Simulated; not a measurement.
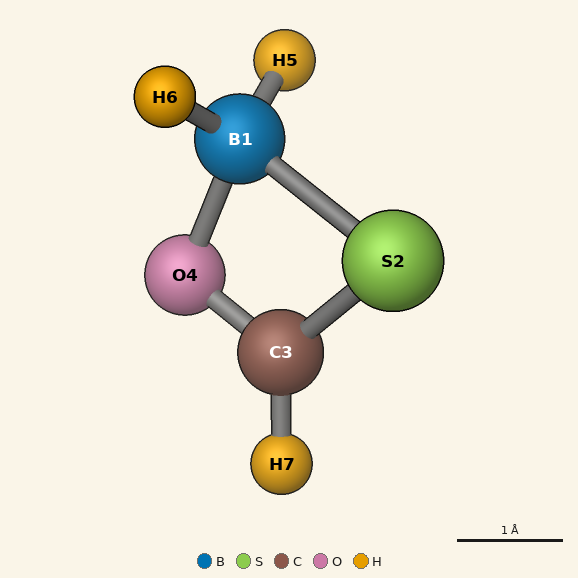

The view is orthographic, and the bar gives the scale. The geometry was computed by an optimisation with PBE0-D4/def2-TZVP. No frequency run is at hand to confirm it as a minimum.

Write Cartesian coordinates in Å in the frame of the picture: x to the right, y up, z towards the viewer, origin at the mean of the atomic positions.

```xyz
7
CH3BOS
B   -0.21   0.93   0.05
S    1.26  -0.24   0.81
C    0.19  -1.12  -0.11
O   -0.73  -0.38  -0.58
H    0.22   1.68  -0.77
H   -0.92   1.33   0.92
H    0.19  -2.19  -0.32
```

Time and hardware: the PBE0-D4/def2-TZVP run behind this (7 atoms in its input) took 25 s of wall time on 2 threads of Arm Neoverse V1. The host was shared with other jobs. The program was a development build.
